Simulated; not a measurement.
**The 1T-SnS2 bilayer (AA) between two gates**

Wanted: Fermi level and gate voltage of the 1T-SnS2 bilayer (AA) as it is charged.

Program: an electronic-structure code. Level of theory: plane-wave DFT, PBEsol-D3(BJ), built-in PAW. Results are calculated unless marked as measured.

**1. Starting point**

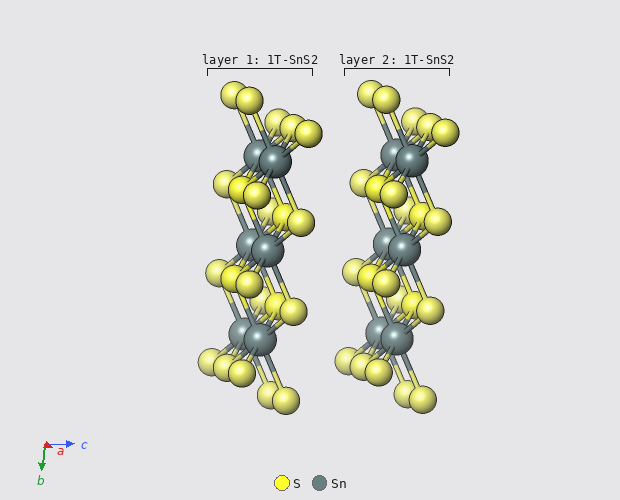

The cell as given, from the side, with the c axis across the page (sulfur yellow, tin teal). 1×2×1 cells are drawn. Some periodic images of atoms are drawn too.

The cell holds 6 atoms: 4 S and 2 Sn. Its edges and angles: a = 3.700 Å, b = 3.700 Å, c = 44.230 Å, α = 90.0°, β = 90.0°, γ = 120.0°. Regions: layer 1: 1T-SnS2, 3 atoms (2 S and 1 Sn); layer 2: 1T-SnS2, 3 atoms (2 S and 1 Sn). Vacuum lies along c.

**2. Relaxing the slab**

The starting cell is a guess, so the in-plane lattice and the atoms are relaxed first, with the slab cut off from its images along the normal.

Contents of input.yaml:

```yaml
crystal:
  lattice:
    - [3.7, 0.0, 0.0]
    - [-1.85, 3.204293994, 0.0]
    - [0.0, 0.0, 44.2303336865]
  atoms:
    - { symbol: S, position: [0.6666666667, 0.3333333333, 0.4250476637] }
    - { symbol: Sn, position: [0.0, 0.0, 0.4455671432] }
    - { symbol: S, position: [0.3333333333, 0.6666666667, 0.4660866225] }
    - { symbol: S, position: [0.6666666667, 0.3333333333, 0.5339133775] }
    - { symbol: Sn, position: [0.0, 0.0, 0.5544328568] }
    - { symbol: S, position: [0.3333333333, 0.6666666667, 0.5749523363] }
  periodic: [true, true, false]
kpoints:
  mp_grid: { grid: [12, 12, 1] }
hamiltonian:
  xc: pbesol
  dispersion: d3bj
scf:
  occupations: { method: fermi_dirac, width: 0.05 }
  convergence: { dr2_threshold: 1.0e-09 }
relax:
  f_tol: 0.004
  max_steps: 90
  cell: {}
output:
  write_potential: true
  write_density: true
  volumetric_format: npy
```

The run is started by

```console
$ dft run input.yaml --threads 4 --pin off --max-ram 12288MiB --backend cpu --events-out ev --progress --plain --runs-dir out
```

Numbers of over 12 decimals in the logs are rounded to 6 here.

Output:

```text
Warning: relax.cell: scf.convergence.dr2_threshold = 1e-9 eV is looser than the 2.16944839217e-10 eV advised for a relaxation that steers and ends on the stress (1e-10 eV for each atom of the cell: 6, times the square of relax.cell.stress_2d_tol = 0.05 N/m over 16.6 Å (the atoms' height at the walk's start and 5 Å past either face), 3.007e-2 GPa, over a crystal's default 0.05). What an SCF threshold leaves in a stress goes as its square root, and in the free energy as the threshold itself, and one threshold admits the most on a small cell: [figures from the program's tests cut] Set scf.convergence.dr2_threshold to 2.16944839217e-10 eV or tighter. [rest of the remark cut]
Engine: dft, aarch64-unknown-linux-gnu
Pseudopotentials: kind: paw
Pseudopotential: S, paw, valence charge 6, recommended cutoff 420 eV (normal), S.paw
Pseudopotential: Sn, paw, valence charge 14, recommended cutoff 420 eV (normal), Sn.paw
Functional definition: PBEsol
  exchange = pbesol_x
  correlation = pbesol_c
Crystal: 6 atoms, lattice volume = 524.390 Å³
Basis set: ecut = 420 eV, 10287 PW (Γ), exchange–correlation on 50×50×600 points (8 copies of the dense FFT grid, shifted against one another)
Bands: 32, of which v1, the nominal top of the filled ones, is band 26 counted from 1 (25 counted from 0)
Symmetry: 12 space group operations
Space group: P-3m1 (ITA 164), of the structure as read, at distance tolerance 8.1e-5 Å
k-points: 19 of 144
Non-local potential: S, projectors of the file, l = 0: 2, l = 1: 2, l = 2: 2
Non-local potential: Sn, projectors of the file, l = 0: 2, l = 1: 2, l = 2: 2, l = 3: 2
PAW form: soft (Blöchl's): semilocal exchange-correlation on the pseudo side does not see the compensation charge
PAW frozen core: S, regenerated for the run's functional, and the local potential with it (the file was generated under x = pbe(κ = 0.804, μ = 0.219515), c = pbe(β = 0.066725))
PAW frozen core: Sn, regenerated for the run's functional, and the local potential with it (the file was generated under x = pbe(κ = 0.804, μ = 0.219515), c = pbe(β = 0.066725))
PAW one-centre angular grid: S, 110 points (default); XC on 64 Gauss nodes
PAW one-centre angular grid: Sn, 590 points (default); XC on 64 Gauss nodes
Initial density: superposition of atomic densities (neutral atoms: chi_scale 0, normalization atom), corrected by the library's trained network
Initial wavefunctions: pseudopotential atomic-orbital guess
Functional: x = pbesol(κ = 0.804, μ = 0.123457), c = pbesol(β = 0.046)
SCF iter   1: F=—  HF=-15436.660193 eV  |F-HF|=—  |Δ(HF+E_count)|=         —  Δρ=2.89e-3  dr2=6.78e-2  ethr=1.77e-3  ⟨swp⟩=22.0  Hψ=5974  notcnv=0
preconditioner: auto → Resta (q_TF=auto, 1.856 Å⁻¹)  ε∞=1.5  [insulator: Δε(μ)=1.186 eV  Ē_g=16.406 eV  σ=0.050 eV  W_gap=1.00  n_scr=26 (ndim 8)  ℏωp=11.7 eV  f_vac=0.762  D(μ)=0.00/eV (n_scr^D=0)  ε∞_Penn≈1.5  vacuum switching on, ρ_ref=2.0e-2 e/Å³]
SCF iter   2: F=—  HF=-15436.638145 eV  |F-HF|=—  |Δ(HF+E_count)|=   2.20e-2  Δρ=9.44e-4  dr2=6.61e-3  ethr=1.30e-4  ⟨swp⟩=4.2  Hψ=1570  notcnv=0  defer=28
SCF iter   3: F=—  HF=-15436.638907 eV  |F-HF|=—  |Δ(HF+E_count)|=   7.62e-4  Δρ=4.84e-4  dr2=5.43e-3  ethr=1.27e-5  ⟨swp⟩=3.5  Hψ=1548  notcnv=0  defer=27
SCF iter   4: F=—  HF=-15436.638397 eV  |F-HF|=—  |Δ(HF+E_count)|=   5.10e-4  Δρ=2.35e-4  dr2=4.16e-4  ethr=1.04e-5  ⟨swp⟩=2.6  Hψ=902  notcnv=0  defer=27
SCF iter   5: F=—  HF=-15436.638626 eV  |F-HF|=—  |Δ(HF+E_count)|=   2.29e-4  Δρ=8.60e-5  dr2=4.25e-5  ethr=7.99e-7  ⟨swp⟩=3.7  Hψ=1261  notcnv=0  defer=27
SCF iter   6: F=—  HF=-15436.638655 eV  |F-HF|=—  |Δ(HF+E_count)|=   2.81e-5  Δρ=2.59e-5  dr2=7.15e-6  ethr=8.17e-8  ⟨swp⟩=2.8  Hψ=1305  notcnv=0  defer=27
SCF iter   7: F=—  HF=-15436.638653 eV  |F-HF|=—  |Δ(HF+E_count)|=   2.02e-6  Δρ=8.81e-6  dr2=7.41e-7  ethr=1.38e-8  ⟨swp⟩=3.2  Hψ=1415  notcnv=0  defer=27
SCF iter   8: F=—  HF=-15436.638627 eV  |F-HF|=—  |Δ(HF+E_count)|=   2.61e-5  Δρ=1.84e-6  dr2=1.94e-8  ethr=1.42e-9  ⟨swp⟩=2.9  Hψ=1304  notcnv=0  defer=27
SCF iter   9: F=—  HF=-15436.638627 eV  |F-HF|=—  |Δ(HF+E_count)|=   2.06e-8  Δρ=4.49e-7  dr2=1.51e-9  ethr=3.73e-11  ⟨swp⟩=4.2  Hψ=1713  notcnv=0  defer=27
SCF iter  10: F=-15436.638627 eV  HF=-15436.638627 eV  |F-HF|=5.28e-11  |Δ(HF+E_count)|=   2.68e-9  Δρ=1.02e-7  dr2=9.82e-11  ethr=1.92e-12  ⟨swp⟩=12.7  Hψ=5171  notcnv=0
SCF 1 converged in 10 iterations: F = -15436.638627 eV  dr2 = 9.82e-11
  greatest PAW one-centre occupation: 0.995 electrons in one spin orbital (limit 2), on the Sn atom at site 4 (counted from 0), in its partial waves of l = 2
relax step   1: F+E_penalty+E_count = -15436.63862658 eV  Δ(F+E_penalty+E_count) = +0.000e0 eV  max|allowed force component| = 5.732e0 eV/Å  Δτ_max = 0.0000 Å  P = +45.338 N/m  Ω = 524.390 Å³  fix = [c, alpha, beta]  reactions: c +0.000 N/m  (10 SCF iters, accepted)
Crystal: 6 atoms, lattice volume = 542.149 Å³
Basis set: ecut = 420 eV, 10659 PW (Γ), exchange–correlation on 50×50×600 points (8 copies of the dense FFT grid, shifted against one another)
Initial density: handed on by an earlier stage of this run
Initial wavefunctions: those handed on with the density
iter 1 solved again at ethr=6.17e-4 eV; its pass at ethr=3.10e-3 eV (dr2=3.21e-1 eV) is discarded
SCF iter   1: F=—  HF=-15440.893001 eV  |F-HF|=—  |Δ(HF+E_count)|=         —  Δρ=6.20e-3  dr2=3.19e-1  ethr=6.17e-4  ⟨swp⟩=2.5  Hψ=5331  notcnv=0
preconditioner: auto → Resta (q_TF=auto, 1.846 Å⁻¹)  ε∞=1.5  [insulator: Δε(μ)=1.076 eV  Ē_g=15.888 eV  σ=0.050 eV  W_gap=1.00  n_scr=24 (ndim 8)  ℏωp=11.5 eV  f_vac=0.757  D(μ)=0.00/eV (n_scr^D=0)  ε∞_Penn≈1.5  vacuum switching on, ρ_ref=1.8e-2 e/Å³]
SCF iter   2: F=—  HF=-15440.808099 eV  |F-HF|=—  |Δ(HF+E_count)|=   8.49e-2  Δρ=2.64e-3  dr2=2.15e-2  ethr=6.14e-4  ⟨swp⟩=4.4  Hψ=1188  notcnv=0  defer=1
SCF iter   3: F=—  HF=-15440.806885 eV  |F-HF|=—  |Δ(HF+E_count)|=   1.21e-3  Δρ=1.36e-3  dr2=1.17e-2  ethr=4.13e-5  ⟨swp⟩=3.4  Hψ=1394  notcnv=0  defer=7
SCF iter   4: F=—  HF=-15440.806989 eV  |F-HF|=—  |Δ(HF+E_count)|=   1.04e-4  Δρ=7.46e-4  dr2=1.13e-2  ethr=2.25e-5  ⟨swp⟩=3.5  Hψ=1160  notcnv=0  defer=8
SCF iter   5: F=—  HF=-15440.805633 eV  |F-HF|=—  |Δ(HF+E_count)|=   1.36e-3  Δρ=3.12e-4  dr2=1.78e-3  ethr=2.18e-5  ⟨swp⟩=2.3  Hψ=740  notcnv=0  defer=8
SCF iter   6: F=—  HF=-15440.805354 eV  |F-HF|=—  |Δ(HF+E_count)|=   2.79e-4  Δρ=8.17e-5  dr2=1.35e-4  ethr=3.42e-6  ⟨swp⟩=2.9  Hψ=957  notcnv=0  defer=8
SCF iter   7: F=—  HF=-15440.805352 eV  |F-HF|=—  |Δ(HF+E_count)|=   2.34e-6  Δρ=2.48e-5  dr2=7.26e-6  ethr=2.60e-7  ⟨swp⟩=3.2  Hψ=1232  notcnv=0  defer=8
[...]
relax step   3: F+E_penalty+E_count = -15442.49110380 eV  Δ(F+E_penalty+E_count) = -1.686e0 eV  max|allowed force component| = 1.403e0 eV/Å  Δτ_max = 0.1944 Å  P = +2.441 N/m  Ω = 537.826 Å³  energy of the carried Pulay correction = -2.082e-3 eV  fix = [c, alpha, beta]  reactions: c +0.000 N/m  (9 SCF iters, accepted)
[... from here on, the SCF cycles and remarks between the steps are left out ...]
relax step   4: F+E_penalty+E_count = -15442.90002673 eV  Δ(F+E_penalty+E_count) = -4.089e-1 eV  max|allowed force component| = 1.727e-1 eV/Å  Δτ_max = 0.1944 Å  P = -0.770 N/m  Ω = 522.958 Å³  energy of the carried Pulay correction = +2.251e-4 eV  fix = [c, alpha, beta]  reactions: c -0.000 N/m  (10 SCF iters, accepted)
relax step   5: F+E_penalty+E_count = -15443.00775212 eV  Δ(F+E_penalty+E_count) = -1.077e-1 eV  max|allowed force component| = 1.627e-1 eV/Å  Δτ_max = 0.1951 Å  P = -1.677 N/m  Ω = 516.007 Å³  energy of the carried Pulay correction = +1.326e-3 eV  fix = [c, alpha, beta]  reactions: c -0.000 N/m  (10 SCF iters, accepted)
relax step   6: F+E_penalty+E_count = -15443.04445639 eV  Δ(F+E_penalty+E_count) = -3.670e-2 eV  max|allowed force component| = 1.134e-1 eV/Å  Δτ_max = 0.1433 Å  P = -0.618 N/m  Ω = 505.458 Å³  energy of the carried Pulay correction = +3.027e-3 eV  fix = [c, alpha, beta]  reactions: c -0.000 N/m  (11 SCF iters, accepted)
relax step   7: F+E_penalty+E_count = -15443.04774150 eV  Δ(F+E_penalty+E_count) = -3.285e-3 eV  max|allowed force component| = 5.351e-3 eV/Å  Δτ_max = 0.0353 Å  P = -0.041 N/m  Ω = 503.142 Å³  energy of the carried Pulay correction = +3.404e-3 eV  fix = [c, alpha, beta]  reactions: c -0.000 N/m  (9 SCF iters, accepted)
relax step   8: F+E_penalty+E_count = -15443.04777858 eV  Δ(F+E_penalty+E_count) = -3.708e-5 eV  max|allowed force component| = 5.848e-4 eV/Å  Δτ_max = 0.0016 Å  P = -0.002 N/m  Ω = 502.961 Å³  energy of the carried Pulay correction = +3.434e-3 eV  fix = [c, alpha, beta]  reactions: c -0.000 N/m  (6 SCF iters, accepted)
relax step   9: F+E_penalty+E_count = -15443.04633720 eV  Δ(F+E_penalty+E_count) = +1.441e-3 eV  max|allowed force component| = 5.803e-4 eV/Å  Δτ_max = 0.0000 Å  P = -0.070 N/m  Ω = 502.961 Å³  fix = [c, alpha, beta]  reactions: c -0.000 N/m  stress off target by 7.02e-2 N/m on what of the cell is left free  SCF on the basis re-selected at this cell (its energy is not comparable with the rows above)  (6 SCF iters)
relax step  10: F+E_penalty+E_count = -15443.04638488 eV  Δ(F+E_penalty+E_count) = -4.769e-5 eV  max|allowed force component| = 1.116e-3 eV/Å  Δτ_max = 0.0022 Å  P = -0.009 N/m  Ω = 502.583 Å³  energy of the carried Pulay correction = +2.868e-5 eV  fix = [c, alpha, beta]  reactions: c -0.000 N/m  (6 SCF iters, accepted)
iter 1 solved again at ethr=3.46e-7 eV; its pass at ethr=3.10e-3 eV (dr2=1.80e-4 eV) is discarded
SCF iter   1: F=—  HF=-15443.046266 eV  |F-HF|=—  |Δ(HF+E_count)|=         —  Δρ=1.15e-6  dr2=3.73e-9  ethr=3.46e-7  ⟨swp⟩=5.2  Hψ=7570  notcnv=0
eigensolver tolerance schedule: the retry pair's looser diagonalisation over-reported the residual by 48322.79 of it (diagonalisation noise at an unbounded share of the residual, at the tolerance the schedule requests for it); recorded, not acted on — ethr = c·dr2/N_el stays at c = 1.0e-1
SCF iter   2: F=—  HF=-15443.046355 eV  |F-HF|=—  |Δ(HF+E_count)|=   8.81e-5  Δρ=6.86e-7  dr2=1.65e-9  ethr=7.17e-12  ⟨swp⟩=6.8  Hψ=2878  notcnv=0
SCF iter   3: F=-15443.046355 eV  HF=-15443.046355 eV  |F-HF|=1.56e-10  |Δ(HF+E_count)|=  3.22e-10  Δρ=4.27e-7  dr2=5.04e-10  ethr=1.92e-12  ⟨swp⟩=18.6  Hψ=5583  notcnv=0
SCF 11 converged in 3 iterations: F = -15443.046355 eV  dr2 = 5.04e-10
relax step  11: F+E_penalty+E_count = -15443.04635451 eV  Δ(F+E_penalty+E_count) = +3.037e-5 eV  max|allowed force component| = 1.100e-3 eV/Å  Δτ_max = 0.0000 Å  P = -0.008 N/m  Ω = 502.583 Å³  fix = [c, alpha, beta]  reactions: c -0.000 N/m  stress off target by 8.39e-3 N/m on what of the cell is left free  SCF on the basis re-selected at this cell (its energy is not comparable with the rows above)  (3 SCF iters)
basis re-selected at this cell: Δ(F+E_penalty+E_count) = +3.037e-5 eV, ΔP = +0.000 N/m vs the last step (what re-selecting the basis moved, of the pressure what is left beyond the Pulay correction that the steps carried, after the strain that the cell walked since its last selection, with what the two solves' SCF thresholds leave and, on support functions, any second-order correction that the steps lacked; it is no m [...]
WARN: The output density's exchange-correlation potential varies sharply where the density is thin. Do not read a vacuum level from v_tot or v_xc, or from such a field of the output density. On a cell that repeats whose density bears no net charge and no dipole along the vacuum's axis use v_es (v_loc + v_h of the components); under efield.dipole_correction with no amplitude use v_es + v_field, which holds any externa [...]
SCF converged after 3 iterations
Free energy (F): -15443.046355 eV
Harris-Foulkes:  -15443.046355 eV  (|F-HF|=1.56e-10)
Internal energy: -15443.046354 eV  (E = F + TS)
E sigma→0 (E₀):  -15443.046354 eV
Entropy (-TS):   -0.000000 eV (-0.000 meV/atom)
Fermi energy:    -5.867711 eV
--- Per-component energies (eV) ---
  E_band       = -919.226609
  E_kinetic    = 802.938083
  E_local      = -166228.821094  (includes V_loc(G=0)·N_el)
  E_nonlocal   = 58.436282
  E_hartree    = 82868.265953
  E_xc         = -1139.585125
  E_vxc        = -539.887942  (∫ρ·V_xc dr)
  E_paw        = -10479.240357  (= ΣΔE_a)
  E_vpaw       = -748.422063  (= ΣTr[D̂ρ^β])
  E_aug_tail   = 0.000005  (compensation charges beyond the density's cutoff)
  E_ewald      = 78675.588970
  E_disp       = -1.446549  (pairwise vdW)
  E_core_change = 0.817477  (= ΣΔE_core)
  E_smearing   = -0.000000  (= −TS)
  E_closure    = -0.000000  (closes the sum)
  Σ components = -15443.046355   (vs F -15443.046355, Δ=0.00e0)
--- Forces (eV/Å), atoms counted from 1 ---
  atom   1  S      0.00000000    -0.00000000     0.00109995
  atom   2  Sn    -0.00000000     0.00000000     0.00005165
  atom   3  S     -0.00000000     0.00000000    -0.00049984
  atom   4  S      0.00000000    -0.00000000     0.00049984
  atom   5  Sn     0.00000000    -0.00000000    -0.00005165
  atom   6  S     -0.00000000     0.00000000    -0.00109995
  max |Σ_I F_I| component: 1.85e-17 eV/Å
--- 2D stress c σ (N/m, compression-positive) ---
       -0.008394      -0.000000      -0.000000
       -0.000000      -0.008394      -0.000000
       -0.000000      -0.000000      -0.000000
  P = ½ c Tr σ = -0.0084 N/m
--- Band table (eV; the first three rows and the last of 19) ---
  k-point 0: bands = [... 22 lower, -6.8819, -6.8819, -6.7643, -6.7643, -4.3950, -3.6233, -2.9757, -2.9133, ... 2 higher]
  k-point 1: bands = [... 22 lower, -7.1041, -6.8444, -6.8298, -6.6892, -3.9930, -3.5521, -2.5682, -2.4830, ... 2 higher]
  k-point 2: bands = [... 22 lower, -7.7231, -6.8484, -6.7876, -6.6533, -3.8440, -3.5392, -2.1135, -1.8501, ... 2 higher]
  k-point 18: bands = [... 22 lower, -7.8952, -7.8952, -7.0757, -7.0757, -4.4916, -3.6891, -1.0642, -1.0642, ... 2 higher]
  the weakly bound empty levels are not read free of the cell's end (no_gap_told)
--- Relaxed structure (9 steps of the walk, 9 accepted, 2 SCFs on fresh bases) ---
  F+E_penalty+E_count = -15443.04635451 eV   max|allowed force component| = 1.100e-3 eV/Å   (the final SCF, on the basis selected at the relaxed cell)
  cell:  # Å, volume = 502.5825 Å³
    - [3.622249, 0.0, 0]
    - [-1.811124, 3.136959, 0]
    - [0, 0, 44.2303336865]
  atoms:
    - { symbol: S, position: [0.666667, 0.333333, 0.403506] }
    - { symbol: Sn, position: [-7.64118827376554e-18, 0, 0.436931] }
    - { symbol: S, position: [0.333333, 0.666667, 0.470334] }
    - { symbol: S, position: [0.666667, 0.333333, 0.529666] }
    - { symbol: Sn, position: [7.641188273765492e-18, 0, 0.563069] }
    - { symbol: S, position: [0.333333, 0.666667, 0.596494] }
```

It took 80 s on 4 threads of Arm Neoverse V1, shared host; peak memory 1 GiB; 5.2 min of CPU time.

The steps of the relaxation:

```csv
step,energy less that of the first step (eV),largest force component (eV/Å),volume (Å³)
1,0.0000,5.7318,524.39
2,-4.1667,3.1758,542.15
3,-5.8525,1.4026,537.83
4,-6.2614,0.1727,522.96
5,-6.3691,0.1627,516.01
6,-6.4058,0.1134,505.46
7,-6.4091,0.0054,503.14
8,-6.4092,0.0006,502.96
9*,-6.4077,0.0006,502.96
10,-6.4078,0.0011,502.58
11*,-6.4077,0.0011,502.58
```

Relaxation steps marked * repeat the geometry before them on a plane-wave basis chosen anew for their cell, so energy and pressure can jump there.

Forces are held to the 12 operations that the run works with; a distortion that breaks them can't arise in this run.

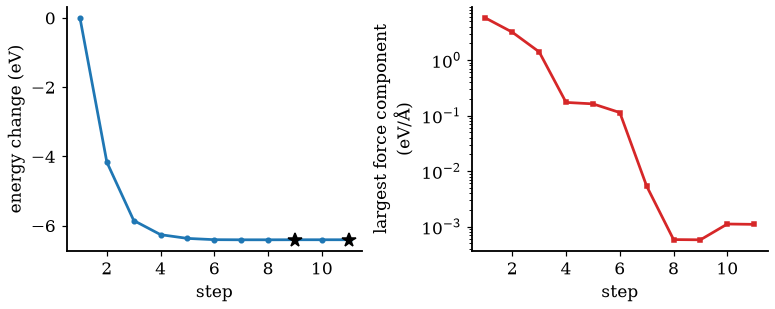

Energy and largest force along the relaxation. Stars mark steps on a basis chosen anew.

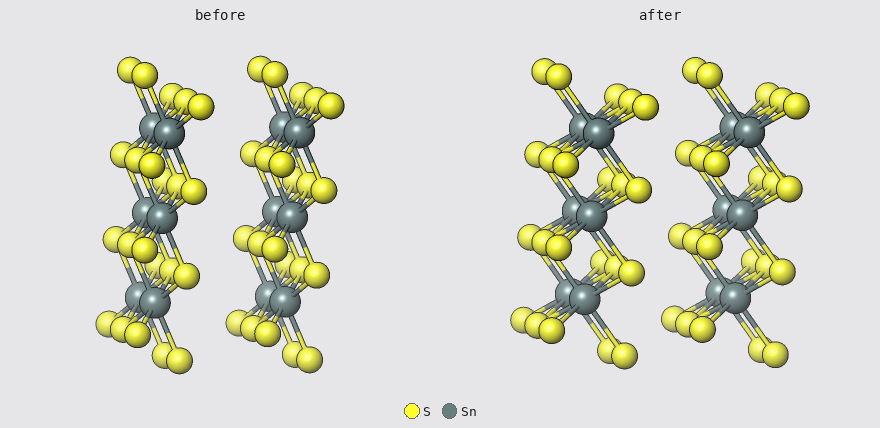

The structure before and after the relaxation, drawn at the same scale.

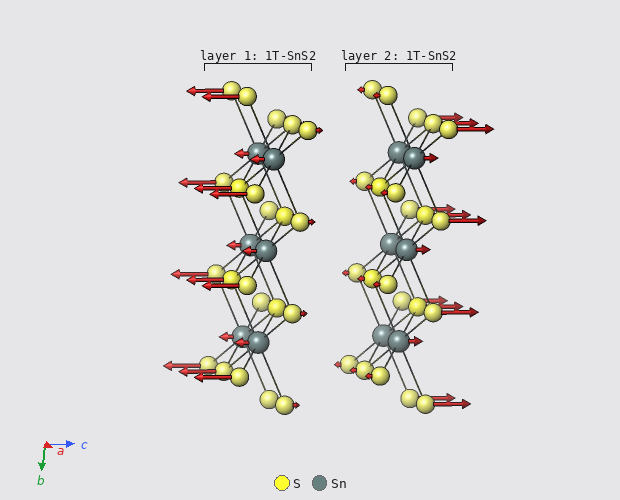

Displacements in the relaxation, exaggerated, measured against the changing cell; the longest in the cell stands for 0.95 Å. 1×2×1 cells are drawn. Some periodic images of atoms are drawn too.

```csv
cell as run,before,after,change
a (Å),3.700,3.622,-2.1 %
b (Å),3.700,3.622,-2.1 %
```

The atoms that moved most (Å, along periodic axes as changes of fractional coordinates times the final cell, across vacuum about the mean position):

```csv
atom,dx,dy,dz,length
S6,0.000,0.000,0.953,0.953
S1,0.000,0.000,-0.953,0.953
Sn2,0.000,0.000,-0.382,0.382
Sn5,0.000,0.000,0.382,0.382
S4,0.000,0.000,-0.188,0.188
S3,0.000,0.000,0.188,0.188
```

The relaxed structure:

```xyz
6
Lattice="3.6222 0.0000 0.0000 -1.8111 3.1370 0.0000 0.0000 0.0000 44.2303" Properties=species:S:1:pos:R:3
S     1.8111    1.0457   17.8472
Sn    0.0000    0.0000   19.3256
S     0.0000    2.0913   20.8030
S     1.8111    1.0457   23.4273
Sn    0.0000    0.0000   24.9047
S     0.0000    2.0913   26.3831
```

The lattice constant a goes from 3.700 to 3.622 Å.

(Continued in part 2 of 4.)

[Logs are printed without paths, hosts, clocks, repeated set-up lines and the standing remarks that a program may print on its own settings, such as how far it seeks lower states.]

[Hosts, paths, dates, database ids (printed as entryN), source tags and the programs' standing remarks are cut or masked in the printed files.]

[Maps of the electrostatic potential energy from the program leave out the sawtooth potential of an applied field or a dipole correction, so their vacuum need not be flat; planar profiles and work functions include it.]
